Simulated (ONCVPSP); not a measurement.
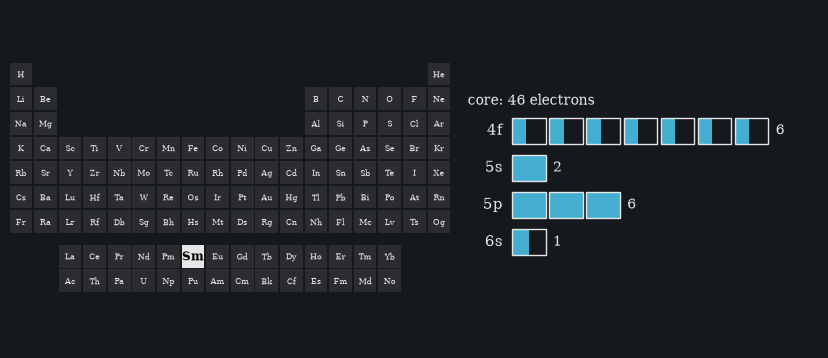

Left, the place of samarium in the periodic table; right, the valence shells of the reference configuration: a box for each of the 2l + 1 orbitals, shaded by the share of the shell that is filled, with the electron count at the right.

# Pseudopotential generation for Sm (part 1 of 2)

System: samarium (Sm, Z = 62), core [Kr] 4d10, reference valence 4f6 5s2 5p6 6s1 (an ion of charge +1), valence charge 16.
Method: ONCV potential, LDA (Perdew-Zunger), fully relativistic, made with ONCVPSP 4.0.1.

## Input
```
# ATOM AND REFERENCE CONFIGURATION
# atsym  z   nc   nv     iexc    psfile
  Sm 62.00    9    4        3      upf
#
#   n    l    f
    1    0    2.00
    2    0    2.00
    2    1    6.00
    3    0    2.00
    3    1    6.00
    3    2   10.00
    4    0    2.00
    4    1    6.00
    4    2   10.00
    4    3    6.00
    5    0    2.00
    5    1    6.00
    6    0    1.00
#
# PSEUDOPOTENTIAL AND OPTIMIZATION
# lmax
    3
#
#   l,   rc,      ep,       ncon, nbas, qcut
    0    2.65    0.00    4    7    5.00
    1    1.85    0.00    5    8    5.00
    2    2.00    0.14    4    7    4.80
    3    0.95    0.00    4    9   16.10
#
# LOCAL POTENTIAL
# lloc, lpopt,  rc(5),   dvloc0
    4    5    0.80    0.00
#
# VANDERBILT-KLEINMAN-BYLANDER PROJECTORs
# l, nproj, debl
    0    2    0.50
    1    1    3.70
    2    1    0.60
    3    2    2.00
#
# MODEL CORE CHARGE
# icmod, fcfact, rcfact
    2    0.30    0.85
#
# LOG DERIVATIVE ANALYSIS
# epsh1, epsh2, depsh
   -3.00    5.00    0.02
#
# OUTPUT GRID
# rlmax, drl
    6.00    0.01
#
# TEST CONFIGURATIONS
# ncnf
    4
# nvcnf
#   n    l    f
    4
    4    3    6.00
    5    0    2.00
    5    1    6.00
    6    0    2.00
#
    4
    4    3    6.00
    5    0    2.00
    5    1    6.00
    6    0    0.00
#
    4
    4    3    5.00
    5    0    2.00
    5    1    6.00
    6    0    0.00
#
    4
    4    3    7.00
    5    0    2.00
    5    1    6.00
    6    0    0.00
#
```

Launched with:
```bash
oncvpspr.x < Sm.dat > Sm.out
```

## Log (extracts)
```
ONCVPSP  (Optimized Norm-Conservinng Vanderbilt PSeudopotential)
relativistic version 4.0.1

#   n    l    f        energy (Ha)
    1    0    2.00    -1.7123314D+03
    2    0    2.00    -2.7990923D+02
    2    1    6.00    -2.4329540D+02    -2.6542371D+02
    3    0    2.00    -6.1482897D+01
    3    1    6.00    -5.0759390D+01    -5.5238024D+01
    3    2   10.00    -3.8919335D+01    -3.9893051D+01
    4    0    2.00    -1.2379784D+01
    4    1    6.00    -8.9973889D+00    -9.9864611D+00
    4    2   10.00    -4.8765195D+00    -5.0531332D+00
    4    3    6.00    -3.1586127D-01    -3.3586999D-01
    5    0    2.00    -1.8211530D+00
    5    1    6.00    -1.0459264D+00    -1.1777538D+00
    6    0    1.00    -3.1897277D-01

Reference configufation results
  iterations    36
  all-electron total energy (Ha)   -1.04270555D+04

Begin loop to  construct optimized pseudo wave functions
and semi-local pseudopoentials for all angular momenta

Calculating optimized projector #   1

 for l=   0

    Fraction of norm inside rc  0.984572
    Optimizing pswf for qcut=   4.99 a_B^-1,  ecut=  12.47 Ha
    Residual kinetic energy error=  1.91D-07 Ha

    Energy error per electron        Cutoff
         Ha          eV             Ha
         0.01000     0.27211        2.60
         0.00100     0.02721        6.49
         0.00010     0.00272        8.68
         0.00001     0.00027       10.27

Calculating optimized projector #   2

 for l=   0

    Fraction of norm inside rc  0.150213
    Optimizing pswf for qcut=   4.99 a_B^-1,  ecut=  12.47 Ha
    Residual kinetic energy error=  1.65D-06 Ha

    Energy error per electron        Cutoff
         Ha          eV             Ha
         0.01000     0.27211        2.39
         0.00100     0.02721        6.93
         0.00010     0.00272        9.41
         0.00001     0.00027       11.16

Calculating optimized projector #   1

 for l=   1

    Fraction of norm inside rc  0.657638
    Optimizing pswf for qcut=   5.01 a_B^-1,  ecut=  12.54 Ha
    Residual kinetic energy error=  3.84D-03 Ha

    Energy error per electron        Cutoff
         Ha          eV             Ha
         0.01000     0.27211       10.00
         0.00100     0.02721       28.80
         0.00010     0.00272       52.67
         0.00001     0.00027       60.43

Calculating optimized projector #   1

 for l=   1

    Fraction of norm inside rc  0.720492
    Optimizing pswf for qcut=   5.01 a_B^-1,  ecut=  12.54 Ha
    Residual kinetic energy error=  4.21D-03 Ha

    Energy error per electron        Cutoff
         Ha          eV             Ha
         0.01000     0.27211        9.67
         0.00100     0.02721       38.10
         0.00010     0.00272       53.87
         0.00001     0.00027       61.22

WARNING wellstate: moderately localized bound state found for n= 5 l=  2
WARNING scattering state with energy  0.05000000
WARNING will be used for the first projector

   Wellstate for l =  2  n =  6 kap= -3
     eigenvalue =   0.0500
     asymptotic potential =   0.5500
     half-point radius =  8.7956

Calculating optimized projector #   1

 for l=   2

    Fraction of norm inside rc  0.110088
    Optimizing pswf for qcut=   4.80 a_B^-1,  ecut=  11.52 Ha
    Residual kinetic energy error=  6.78D-06 Ha

    Energy error per electron        Cutoff
         Ha          eV             Ha
         0.01000     0.27211        4.62
         0.00100     0.02721        6.73
         0.00010     0.00272        8.57
         0.00001     0.00027       10.79

   Wellstate for l =  2  n =  5 kap=  2
     eigenvalue =   0.1400

Calculating optimized projector #   1

 for l=   2

    Fraction of norm inside rc  0.303658
    Optimizing pswf for qcut=   4.80 a_B^-1,  ecut=  11.52 Ha
    Residual kinetic energy error=  7.47D-06 Ha

    Energy error per electron        Cutoff
         Ha          eV             Ha
         0.01000     0.27211        5.36
         0.00100     0.02721        7.50
         0.00010     0.00272        9.24
         0.00001     0.00027       11.89

   Wellstate for l =  3  n =  5 kap= -4
     eigenvalue =   1.6841
     asymptotic potential =   2.1841
     half-point radius =  2.2420

Calculating optimized projector #   1

 for l=   3

    Fraction of norm inside rc  0.575412
    Optimizing pswf for qcut=  16.09 a_B^-1,  ecut= 129.44 Ha
    Residual kinetic energy error=  1.59D-04 Ha

    Energy error per electron        Cutoff
         Ha          eV             Ha
         0.01000     0.27211      103.55
         0.00100     0.02721      118.03
         0.00010     0.00272      154.58
         0.00001     0.00027      403.50

Calculating optimized projector #   2

 for l=   3

    Fraction of norm inside rc  0.109140
    Optimizing pswf for qcut=  16.09 a_B^-1,  ecut= 129.44 Ha
    Residual kinetic energy error=  1.09D-04 Ha

    Energy error per electron        Cutoff
         Ha          eV             Ha
         0.01000     0.27211       99.32
         0.00100     0.02721      116.46
         0.00010     0.00272      130.57
         0.00001     0.00027      227.02

   Wellstate for l =  3  n =  5 kap=  3
     eigenvalue =   1.6641

Calculating optimized projector #   1

 for l=   3

    Fraction of norm inside rc  0.586125
    Optimizing pswf for qcut=  16.09 a_B^-1,  ecut= 129.44 Ha
    Residual kinetic energy error=  1.63D-04 Ha

    Energy error per electron        Cutoff
         Ha          eV             Ha
         0.01000     0.27211      103.93
         0.00100     0.02721      118.25
         0.00010     0.00272      156.08
         0.00001     0.00027      397.82

Calculating optimized projector #   2

 for l=   3

    Fraction of norm inside rc  0.108118
    Optimizing pswf for qcut=  16.09 a_B^-1,  ecut= 129.44 Ha
    Residual kinetic energy error=  1.13D-04 Ha

    Energy error per electron        Cutoff
         Ha          eV             Ha
         0.01000     0.27211       99.55
         0.00100     0.02721      116.65
         0.00010     0.00272      130.92
         0.00001     0.00027      228.64

Construct Vanderbilt / Kleinmman-Bylander projectors

B matrix Hermiticity error, ll=  0  kap= -1
   1   2    1.2557D-04

  Orthonormal projector coefficients  1.9316E+01  9.1979E-01

B matrix Hermiticity error, ll=  3  kap= -4
   1   2    5.0550D-04

  Orthonormal projector coefficients -1.8682E+01 -5.8949E+00

B matrix Hermiticity error, ll=  3  kap=  3
   1   2    5.1464D-04

  Orthonormal projector coefficients -1.8799E+01 -5.9390E+00

 Orthonormal scalar projector coefficients, l =  1
  9.9595E+00  1.1876E-02

 Orthonormal spin-orbit projector coefficients, l =  1
 -7.5484E-01  3.1338E-01

 Orthonormal scalar projector coefficients, l =  2
  5.1384E+00  1.3935E-04

 Orthonormal spin-orbit projector coefficients, l =  2
  7.9459E-02 -6.0074E-03

 Orthonormal scalar projector coefficients, l =  3
 -1.8732E+01 -5.9138E+00 -2.2549E-05 -5.2691E-07

 Orthonormal spin-orbit projector coefficients, l =  3
  3.6002E-02  1.4141E-02 -3.7973E-03 -7.5649E-05

Model core correction analysis
  based on d2Exc/dn_idn_j

d2excae - all-electron derivatives

   -1.578918D-02   -1.037338D-02   -8.109552D-03   -1.830103D-03
   -1.037354D-02   -1.829519D-02   -1.604208D-02   -1.892586D-03
   -8.109739D-03   -1.604196D-02   -1.603137D-02   -3.554895D-03
   -1.829161D-03   -1.892398D-03   -3.553629D-03   -3.233571D-02

d2excps - pseudofunction derivatives with no core correction

   -4.638147D-02   -2.627063D-02   -1.424278D-02   -3.530300D-03
   -2.627094D-02   -2.573727D-02   -2.109254D-02   -2.801063D-03
   -1.424223D-02   -2.109222D-02   -2.321482D-02   -4.566868D-03
   -3.528981D-03   -2.800729D-03   -4.564659D-03   -3.620854D-02

rms 2nd derivative error    1.030484E-02

amplitude prefactor, scale prefactor
    9.6849    1.1797

d2excps - pseudofunction derivatives with core correction

   -2.680002D-02   -1.730769D-02   -1.125208D-02   -2.629007D-03
   -1.730789D-02   -1.969970D-02   -1.850243D-02   -2.239911D-03
   -1.125239D-02   -1.850269D-02   -2.157605D-02   -4.361383D-03
   -2.627574D-03   -2.239523D-03   -4.359167D-03   -3.615313D-02

rms 2nd derivative error    4.325605E-03

Pseudoatom total energy  -81.746058

Diagnostic tests using Vanderbilt-Kleinman-Bylander pseudopotentials
  relativistic with J = L +/- 1/2 projectors

   l  kap   rcore       rmatch      e in        delta e    norm test   slope test

   0  -1   2.6588226   2.7395502  -1.8211530   0.0000006   1.0001280   1.0001169
   0  -1   2.6588226   2.7395502  -0.3189728   0.0000005   1.0000176   1.0000140

   1  -2   1.8569941   1.9133765  -1.0459264  -0.0000074   0.9999970   1.0000169
   1   1   1.8569941   1.9133765  -1.1777538  -0.0000019   0.9999989   1.0000014

   2  -3   2.0071705   2.0681126   0.0500000   0.0000035   1.0000043   1.0000043
   2   2   2.0071705   2.0681126  -0.2719422   0.0000052   1.0000035   1.0000035

   3  -4   0.9502474   0.9790989  -0.3158613   0.0000037   1.0002443   1.0002807
   3   3   0.9502474   0.9790989  -0.3358700   0.0002115   1.0003059   0.9999774
   3  -4   0.9502474   0.9790989   1.6841387  -0.0000300   1.0006243   1.0006243
   3   3   0.9502474   0.9790989   1.6782576  -0.0000272   1.0006322   1.0006322

Diagnostic tests using Vanderbilt-Kleinman-Bylander pseudopotentials
  relativistic with scalar and spin-orbit non-local projectors

   l  kap   rcore       rmatch      e in        delta e    norm test   slope test

   0  -1   2.6588226   2.7395502  -1.8211530   0.0000006   1.0001280   1.0001169
   0  -1   2.6588226   2.7395502  -0.3189728   0.0000005   1.0000176   1.0000140

   1  -2   1.8569941   1.9133765  -1.0459264  -0.0000074   0.9999970   1.0000169
   1   1   1.8569941   1.9133765  -1.1777538  -0.0000019   0.9999989   1.0000014

   2  -3   2.0071705   2.0681126   0.0500000   0.0000001   0.9999642   0.9999642
   2   2   2.0071705   2.0681126  -0.2719422   0.0000028   1.0000010   1.0000010

   3  -4   0.9502474   0.9790989  -0.3158613   0.0000050   1.0002446   1.0002829
   3   3   0.9502474   0.9790989  -0.3358700   0.0002128   1.0003061   0.9999795
   3  -4   0.9502474   0.9790989   1.6841387  -0.0000285   1.0006246   1.0006246
   3   3   0.9502474   0.9790989   1.6782576  -0.0000257   1.0006325   1.0006325

Ghost test for J = L + 1/2

 Testing for bound ghosts
   n   l    E NL Schr. Eq   E Basis Diag.   E Cutoff

       0                      -13.827300     27.09  WARNING - GHOST(-)
   1   0       -1.821152       -1.821120     27.09
   2   0       -0.318972       -0.314109     27.09

       1                       -7.723232     64.54  WARNING - GHOST(-)
   2   1       -1.045934       -1.045734     64.54

       2                       -0.260561     45.35  WARNING - GHOST(-)

   4   3       -0.315858       -0.288746    546.03

 Testing for highly-localized positive-energy ghosts
       l    <radius>/rc     E Basis Diag.   E Cutoff

       2        0.294956        0.084107     45.35  WARNING - GHOST(+)

Ghost test for J = L - 1/2

 Testing for bound ghosts
   n   l    E NL Schr. Eq   E Basis Diag.   E Cutoff

       0                      -13.827300     27.09  WARNING - GHOST(-)
   1   0       -1.821152       -1.821120     27.09
   2   0       -0.318972       -0.314109     27.09

       1                       -6.751921     64.54  WARNING - GHOST(-)
   2   1       -1.177756       -1.177662     64.54

       2                       -0.266700     45.35  WARNING - GHOST(-)
       2                       -0.044187     45.35  WARNING - GHOST(-)

   4   3       -0.335659       -0.310391    546.03

 Testing for highly-localized positive-energy ghosts
       l    <radius>/rc     E Basis Diag.   E Cutoff

Test configuration 0

   n   l kap    f        eae           eps        diff
   1   0  -1  2.0000-1712.33138062
   2   0  -1  2.0000 -279.90923101
   2   1  -2  4.0000 -243.29540319
   2   1   1  2.0000 -265.42370888
   3   0  -1  2.0000  -61.48289673
   3   1  -2  4.0000  -50.75939005
   3   1   1  2.0000  -55.23802372
   3   2  -3  6.0000  -38.91933477
   3   2   2  4.0000  -39.89305058
   4   0  -1  2.0000  -12.37978435
   4   1  -2  4.0000   -8.99738894
   4   1   1  2.0000   -9.98646107
   4   2  -3  6.0000   -4.87651954
   4   2   2  4.0000   -5.05313317
   4   3  -4  3.4286   -0.31586127   -0.31585759    3.67E-06
   4   3   3  2.5714   -0.33586999   -0.33565853    2.11E-04
   5   0  -1  2.0000   -1.82115299   -1.82115238    6.10E-07
   5   1  -2  4.0000   -1.04592638   -1.04593379   -7.41E-06
   5   1   1  2.0000   -1.17775382   -1.17775573   -1.90E-06
   6   0  -1  1.0000   -0.31897277   -0.31897227    4.93E-07

    Total energies and differences
      AE_ref= -1.04270555E+04  AE_tst= -1.04270555E+04  dif=  0.00E+00
      PS_ref= -8.17460585E+01  PS_tst= -8.17460585E+01  dif=  4.83E-13
      PSP excitation error= -4.83E-13

Test configuration 1
```

(Continued in part 2.) Outcome of the run: generated, with a ghost state.

The ONCVPSP run behind this took 7.5 s of wall time on one thread (processor not recorded).
